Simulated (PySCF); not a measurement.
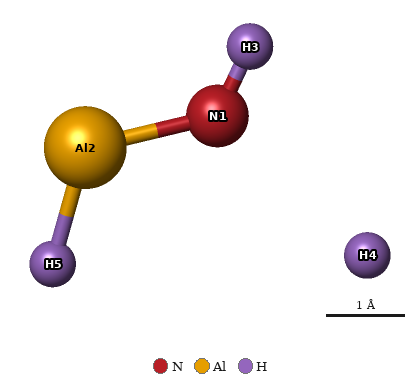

*The structure as given in the input (ball-and-stick view, seen at a tilt; atoms are numbered from 1 in the order of the input). Sticks mark near contacts.*

Bond lengths as drawn: Al–H 1.60 Å, Al–N 1.77 Å and H–N 1.01 Å.

Run report: AlNH₃, single-point calculation

AlNH₃, multiplicity 2, computed with B3LYP/STO-3G, UKS (PySCF 2.14.0).

A bond length was changed on purpose from its optimised value.

## Input (run.py)
```python
from pyscf import gto, dft

molecule = gto.M(
    atom=[
    ('N', (1.492096, -0.441195, 0.989618)),
    ('Al', (2.445296, 1.053505, 0.935318)),
    ('H', (1.757196, -1.285695, 1.470018)),
    ('H', (-1.010300, -0.782800, -0.277400)),
    ('H', (1.800496, 2.261005, 0.099118)),
],
    max_memory=1860,
    spin=1,
    verbose=3,
    basis='sto-3g',
)

myscf = dft.UKS(molecule)
myscf.xc = 'b3lyp'
myscf.grids.level = 5
myscf.conv_tol = 1e-10
myscf.kernel()
if not myscf.converged:
    myscf = myscf.newton().run(myscf.mo_coeff, myscf.mo_occ)

energy = myscf.e_tot
print(f'total energy: {energy:.8f} hartree')
```

Run as:
```bash
OMP_NUM_THREADS=1 python run.py
```

## The program's output
```
WARN: HOMO -0.174748312936778 >= LUMO -0.174748312936777

converged SCF energy = -295.080012482133  <S^2> = 0.75774281  2S+1 = 2.0077279
total energy: -295.08001248 hartree
```

## Summary

```tsv
quantity	value
outcome	converged
total energy	−295.080012 hartree
basis functions	17
⟨S²⟩	0.758
dipole moment	3.25 D
hardware	1 thread of Arm Neoverse V1, 24 GiB of memory available, shared host
wall time	5.7 s
peak memory	0.2 GiB
```
